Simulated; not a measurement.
A series of calculations on HCl

**1. Relaxation**

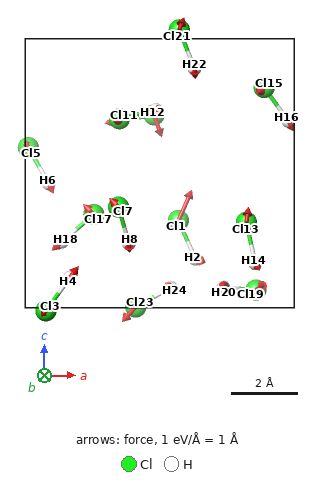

Starting geometry of an amorphous cell of composition HCl with the computed forces as red arrows. The picture is a ball-and-stick view of the cell of the calculation, seen along the b axis.

The cell holds 12 HCl. The run prepares the start of a later molecular dynamics calculation, from a guessed geometry.

All numbers below come from an electronic-structure code, DFT PBE-D3(BJ), scalar-relativistic, plane waves, PAW. Settings: plane-wave cutoff 420 eV; k-point mesh 1 × 1 × 1; occupations fermi dirac; smearing width 0.02 eV; no spin polarisation; atoms relaxed in a fixed cell; force threshold 0.3 eV/Å; at most 15 steps.

### What follows when this structure is relaxed?

It isn't relaxed: the largest force vector, on a Cl atom, is 1.04 eV/Å. The final displacements have little in common with the starting forces (cosine between the two patterns 0.13). The atom that moves furthest is a Cl atom (1.32 Å along [2 0 −1]). Largest moves by element: Cl 1.32 Å, H 1.25 Å. The lattice vectors keep their values. Among the contacts that change: Cl–H 1.280 → 1.340 Å, Cl–H 1.280 → 1.320 Å. Over 13 accepted moves (16 points after the start) the energy falls by 109 meV per atom. Largest force component: 0.94 eV/Å at the start, 0.25 eV/Å at the end. 3 steps only repeated the SCF at the same geometry. The forces were under the threshold at step 8 (counted from 0), but the run went on from there.

Limits of the set-up: the program's low-accuracy preset was used; the periodic images lie only 8.2 Å apart, so the values are limited by the cell's size.

**2. Dynamics**

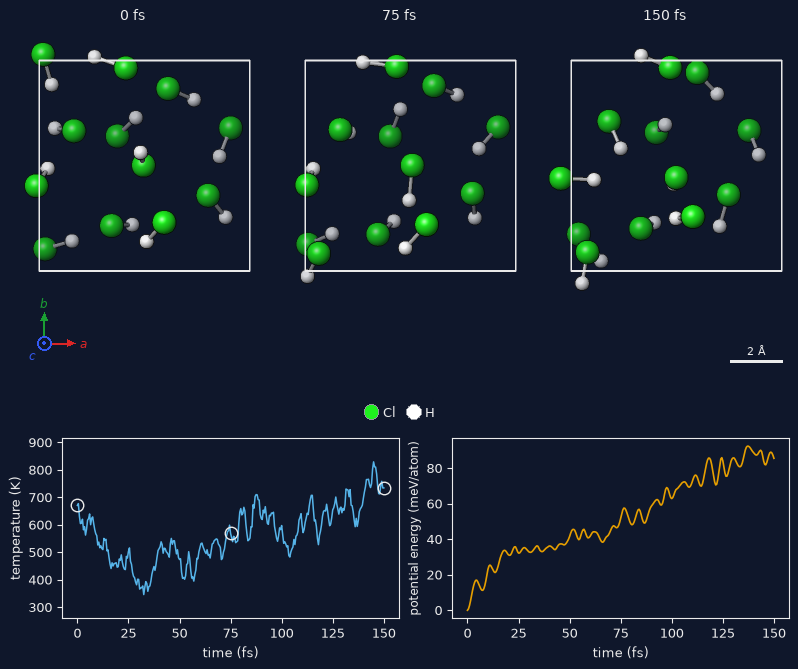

Molecular dynamics of a periodic cell with 12 HCl at 1.319 g/cm³, 150 fs long. Frames and the history of the run. A ball-and-stick model of the simulation cell, seen along the c axis. Atoms that leave the cell re-enter on the other side.

Theory: DFT PBE-D3(BJ), scalar-relativistic, plane waves, PAW. Set-up: plane-wave cutoff 420 eV; k-point mesh 1 × 1 × 1; Fermi-Dirac smearing 0.02 eV; low-accuracy preset; Langevin thermostat (NVT); set temperature 700 K; time step 0.5 fs; friction 0.02 per fs.

The input:
```yaml
accuracy: low
crystal:
  lattice:
    - [8.197183, 0.0, 0.0]
    - [0.0, 8.197183, 0.0]
    - [0.0, 0.0, 8.197183]
  atoms:
    - { symbol: Cl, position: [0.60820654, 0.86289969, 0.30231217] }
    - { symbol: H, position: [0.73197123, 0.8096441, 0.21489319] }
    - { symbol: Cl, position: [0.024081, 0.1009183, 0.0678774] }
    - { symbol: H, position: [0.15218284, 0.13838749, 0.16174394] }
    - { symbol: Cl, position: [0.01445438, 1.02482585, 0.57265303] }
    - { symbol: H, position: [0.055255, 0.8815891, 0.51191226] }
    - { symbol: Cl, position: [0.340127, 0.2113807, 0.3031637] }
    - { symbol: H, position: [0.4383727, 0.21597441, 0.17463871] }
    - { symbol: Cl, position: [0.40777382, 0.96051233, 0.70529747] }
    - { symbol: H, position: [0.25900079, 1.01314866, 0.67310139] }
    - { symbol: Cl, position: [0.49178755, 0.49807585, 0.62524778] }
    - { symbol: H, position: [0.47766565, 0.55900971, 0.77174484] }
    - { symbol: Cl, position: [0.79862914, 0.35530031, 0.30565351] }
    - { symbol: H, position: [0.88177789, 0.25130642, 0.21256201] }
    - { symbol: Cl, position: [0.98290492, 0.40087871, 0.73512458] }
    - { symbol: H, position: [1.03730768, 0.48285257, 0.6091737] }
    - { symbol: Cl, position: [0.16136542, 0.66167424, 0.41388823] }
    - { symbol: H, position: [0.07067279, 0.67414586, 0.2814848] }
    - { symbol: Cl, position: [0.90595644, 0.67559501, 0.07549653] }
    - { symbol: H, position: [0.85293079, 0.5404607, 0.15058546] }
    - { symbol: Cl, position: [0.58989687, 0.22693818, 0.96672577] }
    - { symbol: H, position: [0.50655698, 0.13596104, 0.86223228] }
    - { symbol: Cl, position: [0.36730736, 0.63703561, 0.02715244] }
    - { symbol: H, position: [0.45552162, 0.72411319, 0.12936093] }
basis:
  ecutwfc: 420.0
kpoints:
  mp_grid: { grid: [1, 1, 1] }
hamiltonian:
  xc: pbe
  dispersion: d3bj
scf:
  occupations: { method: fermi_dirac, width: 0.02 }
  lower_state_search: "off"
md:
  timestep: 0.5
  n_steps: 300
  ensemble: nvt_langevin
  temperature: 700.0
  initial_velocities: maxwell_boltzmann
  seed: 30314
  friction: 0.02
```

Run as
```bash
dft run input.yaml --threads 1 --pin off --max-ram 3072MiB --backend cpu --events-out ev --progress --plain --runs-dir out
```

Describe the run.

Over the second half the temperature averages 636 K (spread ±73 K). The potential energy still changes at the end, so equilibrium isn't shown. The potential energy in the second half lies on average 72.2 meV per atom above the first frame. Root-mean-square distances from the starting positions over the second half, with the common drift of all atoms taken out: H 1.07 Å, Cl 0.41 Å. The heavy atoms stay within a fraction of a molecule's size of their starting places, while the hydrogen atoms travel further, as molecules turn; so short a run doesn't tell a liquid from a solid.

Limits of the set-up: the program's low-accuracy preset was used; the periodic images lie only 8.2 Å apart, so the values are limited by the cell's size.

**3. Dynamics**

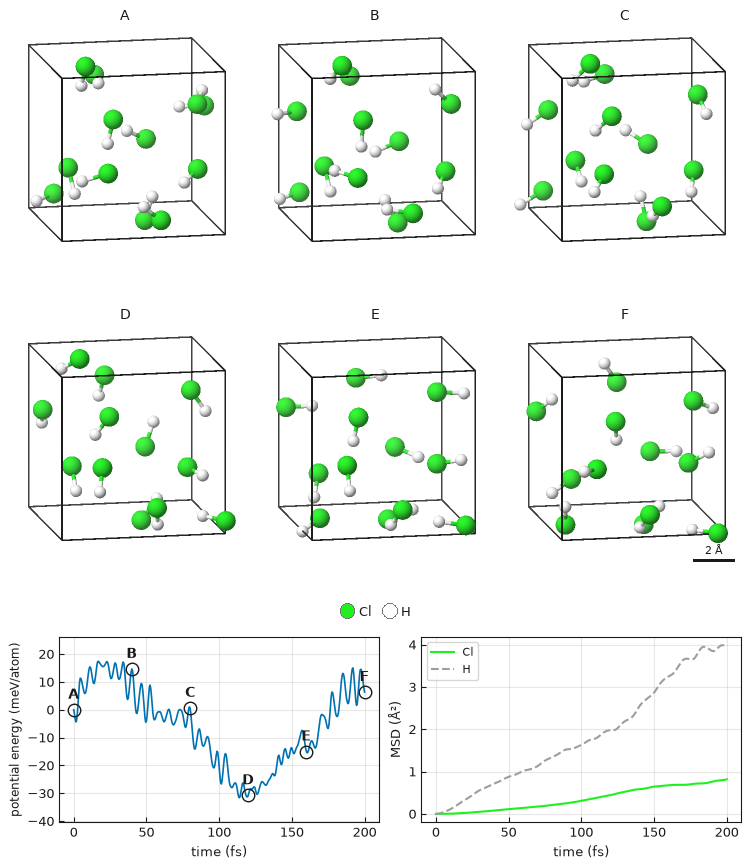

Molecular dynamics of a periodic cell with 12 HCl at 1.319 g/cm³, 200 fs long. It starts from the last geometry of an earlier run, with fresh velocities. Frames (A at 0 fs, B at 40 fs, C at 80 fs, D at 120 fs, E at 160 fs, F at 200 fs) and the history of the run. The picture is a ball-and-stick view of the simulation cell, seen slightly off an axis. Atoms that leave the cell re-enter on the other side.

The calculation used an electronic-structure code, DFT PBE-D3(BJ), scalar-relativistic, plane waves, PAW. Run with plane-wave cutoff 420 eV; k-point mesh 1 × 1 × 1; Fermi-Dirac smearing 0.02 eV; low-accuracy preset; Langevin thermostat (NVT); set temperature 700 K; time step 0.5 fs; friction 0.01 per fs.

The input:
```yaml
accuracy: low
crystal:
  lattice:
    - [8.197183, 0.0, 0.0]
    - [0.0, 8.197183, 0.0]
    - [0.0, 0.0, 8.197183]
  atoms:
    - { symbol: Cl, position: [0.59122234, 0.91083275, 0.31842759] }
    - { symbol: H, position: [0.68591717, 0.80969302, 0.25846627] }
    - { symbol: Cl, position: [0.02789834, 0.14339237, 0.08362068] }
    - { symbol: H, position: [0.13459633, 0.01599947, 0.06512147] }
    - { symbol: Cl, position: [0.0692789, 1.05766223, 0.59327091] }
    - { symbol: H, position: [0.04458215, 0.90992153, 0.58892709] }
    - { symbol: Cl, position: [0.32335238, 0.17123545, 0.30241845] }
    - { symbol: H, position: [0.38691751, 0.19833452, 0.15374945] }
    - { symbol: Cl, position: [0.46281143, 0.93516216, 0.68881815] }
    - { symbol: H, position: [0.32463578, 0.99168065, 0.74271565] }
    - { symbol: Cl, position: [0.49141468, 0.4128275, 0.62235733] }
    - { symbol: H, position: [0.47966135, 0.3820336, 0.47191343] }
    - { symbol: Cl, position: [0.74014721, 0.33124161, 0.34530627] }
    - { symbol: H, position: [0.69782146, 0.18075276, 0.29486669] }
    - { symbol: Cl, position: [0.94309606, 0.40873697, 0.7850354] }
    - { symbol: H, position: [1.10147243, 0.40153882, 0.7646236] }
    - { symbol: Cl, position: [0.17252743, 0.67955028, 0.42612063] }
    - { symbol: H, position: [0.2276303, 0.55096434, 0.49242569] }
    - { symbol: Cl, position: [0.83789127, 0.63618905, 0.0652996] }
    - { symbol: H, position: [0.88337881, 0.52047736, 0.16102795] }
    - { symbol: Cl, position: [0.57082644, 0.22692556, 0.97159197] }
    - { symbol: H, position: [0.49000441, 0.21857711, 0.83772109] }
    - { symbol: Cl, position: [0.39712538, 0.62641968, -0.02398166] }
    - { symbol: H, position: [0.43914837, 0.6635001, 0.12781984] }
basis:
  ecutwfc: 420.0
kpoints:
  mp_grid: { grid: [1, 1, 1] }
hamiltonian:
  xc: pbe
  dispersion: d3bj
scf:
  occupations: { method: fermi_dirac, width: 0.02 }
  lower_state_search: "off"
md:
  timestep: 0.5
  n_steps: 400
  ensemble: nvt_langevin
  temperature: 700.0
  initial_velocities: maxwell_boltzmann
  seed: 125786
  friction: 0.01
```

Launched with:
```bash
dft run input.yaml --threads 1 --pin off --max-ram 3072MiB --backend cpu --events-out ev --progress --plain --runs-dir out
```

> Describe the run.

Over the second half the temperature averages 800 K (spread ±81 K). The potential energy still changes at the end, so equilibrium isn't shown. The potential energy in the second half lies on average 13.1 meV per atom below the first frame. Root-mean-square distances from the starting positions over the second half, with the common drift of all atoms taken out: H 1.69 Å, Cl 0.77 Å. The heavy atoms stay within a fraction of a molecule's size of their starting places, while the hydrogen atoms travel further, as molecules turn; so short a run doesn't tell a liquid from a solid.

Limits of the set-up: the program's low-accuracy preset was used; the periodic images lie only 8.2 Å apart, so the values are limited by the cell's size.

The run took 16 min on 1 thread of Arm Neoverse V1 (shared host), peak memory 0.5 GiB.
